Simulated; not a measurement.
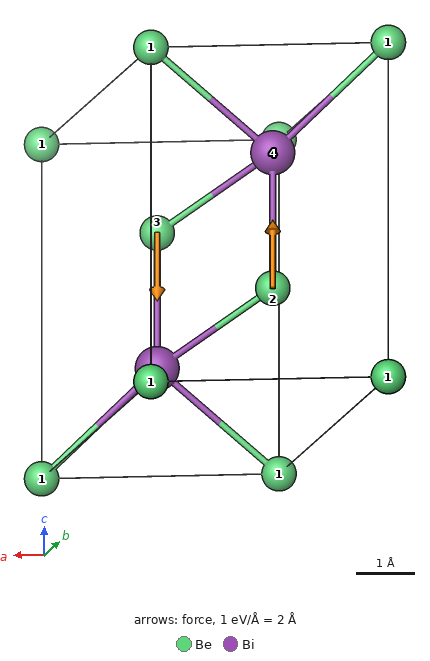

Starting geometry of crystalline Be$_{3}$Bi$_{2}$ (a generated structure, set up in P-3m1) (coarse preliminary run) with the computed forces as orange arrows. The picture is a ball-and-stick view of the cell of the calculation, seen from a free direction.

These are results of an electronic-structure code, DFT PBE, scalar-relativistic, plane waves, PAW, not measurements. Set-up: plane-wave cutoff 420 eV; k-point mesh 6 × 6 × 4; occupations gaussian; smearing width 0.1 eV; no spin polarisation; cell and atoms relaxed; force threshold 0.04 eV/Å; at most 70 steps.

Question: What follows when this structure is relaxed?

Answer: It isn't relaxed: the largest force vector, on Be atoms, is 0.68 eV/Å. The atoms end up moving mostly along the starting forces (cosine between the two patterns 0.99). After 3 accepted moves (5 points after the start) the energy has fallen by 99.3 meV per atom. The largest force component goes from 0.68 to 0.034 eV/Å. Pressure: 0.11 GPa at the start and 0.08 GPa at the end. The line search rejected the trial step at point 3 of the run, counted from 0. The SCF was repeated once at an unchanged geometry on a basis and grid sized afresh for the cell, which shifted the energy by 0.1 meV per atom at most. The largest moves relative to the cell, 0.42 Å, are those of Be atoms. Largest moves by element: Be 0.42 Å, Bi 0.06 Å. The volume changes by −3.2 %, with a = b 4.162 → 3.979 Å (−4.4 %), c 6.594 → 6.983 Å (+5.9 %). Some distances before and after: Be–Bi 2.672 → 2.466 Å, Be–Bi 2.571 → 2.715 Å, Be–Bi 2.835 → 2.763 Å. Among the angles between lasting bonds that change: Bi–Be–Bi 108.1° → 94.2°, Bi–Be–Bi 110.8° → 122.2°, Bi–Be–Bi 94.5° → 92.1°. The space group stays P-3m1 (No. 164).

Cost: the PBE cell relaxation behind this (5 atoms in its input) took 19 s of wall time on one thread of Arm Neoverse V2, with a peak memory of 0.37 GiB. The command was `dft run input.yaml --threads 1 --pin off --max-ram 2560MiB --backend cpu --events-out ev --progress --plain --runs-dir out`. The host was shared, so the time is rough. The program was a development build.
